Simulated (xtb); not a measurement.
**Run report: CH8Si3 (charge +1), md calculation**

- system: CH8Si3, charge +1, multiplicity 16
- method: GFN2-xTB (xtb 6.7.1)

The run did not end well. The geometry was optimised with GFN2-xTB.

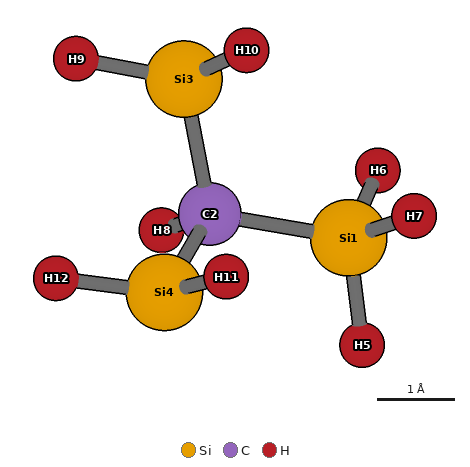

Fig. 1: The structure (ball-and-stick view, seen at a tilt; atoms are numbered from 1 in the order of the input). Bond lengths as drawn: C–H 1.09 Å, C–Si 1.90 Å and H–Si 1.46 to 1.47 Å.

The input (coord):
```
$coord angs
    -0.8909400     1.3220900    -0.8766000  Si
    -0.4767500    -0.0203400     0.4007900  C
     1.1558400     0.2771800     1.3178900  Si
    -0.1648300    -1.7288700    -0.3595700  Si
    -2.1278700     0.9702000    -1.5793400  H
    -1.0512000     2.6127000    -0.2011600  H
     0.2013000     1.4203000    -1.8471100  H
    -1.2918500    -0.0874600     1.1234600  H
     1.4364900    -0.7113000     2.3604000  H
     2.3048300     0.3963400     0.4236900  H
     0.9010600    -1.7270300    -1.3582800  H
     0.0809400    -2.7791200     0.6298300  H
$end
```

File .CHRG:
```
1
```

File .UHF:
```
15
```

File xtb.inp:
```
$md
   temp=350
   time=0.3
   step=2
   dump=30
   hmass=4
   shake=2
   nvt=false
   sccacc=5
$scc
   maxiterations=30
$end
```

Launch command:
```bash
xtb coord --gfn 2 --etemp 50 -I xtb.inp --md > xtb.out
```

The program's output:
```
* xtb version 6.7.1
   ID    Z sym.   atoms
    1   14 Si     1, 3, 4
    2    6 C      2
    3    1 H      5-12

           -------------------------------------------------
          |                Calculation Setup                |
           -------------------------------------------------

          program call               : xtb coord --gfn 2 --etemp 50 -I xtb.inp --md
          coordinate file            : coord
          omp threads                :                     1

molecular fragmentation (1/2 indicates fragments):
111111111212
# atoms in fragment 1/2:    10     2
 fragment masses (1/2) :      102.31        2.02
CMA distance (Bohr)    :   3.353
constraining FC (au)   :  0.0500

           -------------------------------------------------
          |                 G F N 2 - x T B                 |
           -------------------------------------------------

      * Hamiltonian:
        H0-scaling (s, p, d)           1.850000    2.230000    2.230000
        zeta-weighting                 0.500000
      * Dispersion:
        s8                             2.700000
        a1                             0.520000
        a2                             5.000000
        s9                             5.000000
      * Repulsion:
        kExp                           1.500000    1.000000
        rExp                           1.000000
      * Coulomb:
        alpha                          2.000000
        third order                    shell-resolved
        anisotropic                    true
        a3                             3.000000
        a5                             4.000000
        cn-shift                       1.200000
        cn-exp                         4.000000
        max-rad                        5.000000

          ...................................................
          :                      SETUP                      :
          :.................................................:
          :  # basis functions                  42          :
          :  # atomic orbitals                  39          :
          :  # shells                           19          :
          :  # electrons                        23          :
          :  max. iterations                    30          :
          :  Hamiltonian                  GFN2-xTB          :
          :  restarted?                      false          :
          :  GBSA solvation                  false          :
          :  PC potential                    false          :
          :  electronic temp.           50.0000000     K    :
          :  accuracy                    1.0000000          :
          :  -> integral cutoff          0.2500000E+02      :
          :  -> integral neglect         0.1000000E-07      :
          :  -> SCF convergence          0.1000000E-05 Eh   :
          :  -> wf. convergence          0.1000000E-03 e    :
          :  Broyden damping             0.4000000          :
          :  net charge                          1          :
          :  unpaired electrons                 15          :
          ...................................................

 iter      E             dE          RMSdq      gap      omega  full diag
   1     -8.9436770 -0.894368E+01  0.101E+01    0.19       0.0  T
   2     -7.9753755  0.968301E+00  0.125E+01    0.48       1.0  T
   3     -8.7498830 -0.774507E+00  0.856E+00    0.13       1.0  T
   4     -9.1119910 -0.362108E+00  0.794E+00    0.20       1.0  T
   5     -9.0258602  0.861308E-01  0.693E+00    0.21       1.0  T
   6     -8.4930526  0.532808E+00  0.654E+00    0.97       1.0  T
   7     -8.8069788 -0.313926E+00  0.526E+00    0.33       1.0  T
   8     -9.1505117 -0.343533E+00  0.598E+00    0.09       1.0  T
   9     -9.1425951  0.791657E-02  0.574E+00    0.08       1.0  T
  10     -9.1361189  0.647626E-02  0.554E+00    0.08       1.0  T
  11     -9.1445004 -0.838149E-02  0.497E+00    0.10       1.0  T
  12     -9.1444916  0.878599E-05  0.498E+00    0.10       1.0  T
  13     -9.1812134 -0.367219E-01  0.640E+00    0.14       1.0  T
  14     -9.1741015  0.711194E-02  0.631E+00    0.12       1.0  T
  15     -9.1399630  0.341385E-01  0.568E+00    0.10       1.0  T
  16     -9.1799541 -0.399912E-01  0.613E+00    0.12       1.0  T
  17     -9.1774291  0.252500E-02  0.610E+00    0.11       1.0  T
  18     -9.1891192 -0.116901E-01  0.654E+00    0.12       1.0  T
  19     -9.1517413  0.373779E-01  0.604E+00    0.11       1.0  T
  20     -9.1203518  0.313895E-01  0.662E+00    0.10       1.0  T
  21     -9.1260194 -0.566758E-02  0.665E+00    0.10       1.0  T
  22     -9.1265782 -0.558817E-03  0.665E+00    0.10       1.0  T
  23     -9.1306699 -0.409170E-02  0.642E+00    0.09       1.0  T
  24     -9.1317781 -0.110824E-02  0.651E+00    0.09       1.0  T
  25     -9.1752278 -0.434497E-01  0.542E+00    0.10       1.0  T
  26     -9.1945444 -0.193167E-01  0.383E+00    0.18       1.0  T
  27     -9.1971629 -0.261849E-02  0.339E+00    0.22       1.0  T
  28     -9.1973090 -0.146113E-03  0.337E+00    0.22       1.0  T
  29     -9.2042070 -0.689799E-02  0.309E+00    0.26       1.0  T
  30     -9.2085550 -0.434792E-02  0.230E+00    0.36       1.0  T

   *** convergence criteria cannot be satisfied within 30 iterations ***

         #    Occupation            Energy/Eh            Energy/eV
      -------------------------------------------------------------
         1        2.0000           -0.8389927             -22.8302
       ...           ...                  ...                  ...
        13        1.0000           -0.3652546              -9.9391
        14        1.0000           -0.2935204              -7.9871
        15        1.0000           -0.2920005              -7.9457
        16        1.0000           -0.2797295              -7.6118
        17        1.0000           -0.2700099              -7.3473
        18        1.0000           -0.2592558              -7.0547
        19        1.0000           -0.2536180              -6.9013 (HOMO)
        20                         -0.2404089              -6.5419 (LUMO)
        21                         -0.2330887              -6.3427
        22                         -0.1907032              -5.1893
        23                         -0.1810937              -4.9278
        24                         -0.1717724              -4.6742
       ...                                ...                  ...
        39                          0.7787477              21.1908
      -------------------------------------------------------------
                  HL-Gap            0.0132091 Eh            0.3594 eV
             Fermi-level           -0.4600727 Eh          -12.5192 eV

 SCC (total)                   0 d,  0 h,  0 min,  0.009 sec
 SCC setup                      ...        0 min,  0.000 sec (  0.705%)
 Dispersion                     ...        0 min,  0.000 sec (  0.381%)
 classical contributions        ...        0 min,  0.000 sec (  0.134%)
 integral evaluation            ...        0 min,  0.001 sec ( 11.878%)
 iterations                     ...        0 min,  0.006 sec ( 66.191%)
 molecular gradient             ...        0 min,  0.002 sec ( 19.941%)
 printout                       ...        0 min,  0.000 sec (  0.703%)

########################################################################
[ERROR] Program stopped due to fatal error
-3- Single point calculation terminated
-2- xtb_calculator_singlepoint: Electronic structure method terminated
-1- scf: Self consistent charge iterator did not converge
########################################################################
```

Standard error:
```
ERROR STOP
Error termination. Backtrace:
abnormal termination of xtb
```

What the run reported:

| quantity | value |
| --- | --- |
| outcome | not converged |
| electrons treated | 23 |
| basis functions | 42 |
| hardware | 1 thread of Intel Xeon (Granite Rapids), 176 GiB of memory available, shared host |
| peak memory | 0.068 GiB |

What went wrong:

Some settings of this run were drawn to be unusual or wrong (unpaired set to 15 (from 1)). The run did not converge. Its last values are not results.

Timing: the xtb run behind this (12 atoms in its input) lasted 0.05 s of wall time on one thread of Intel Xeon 6975P-C (Granite Rapids). The machine was shared with other jobs.
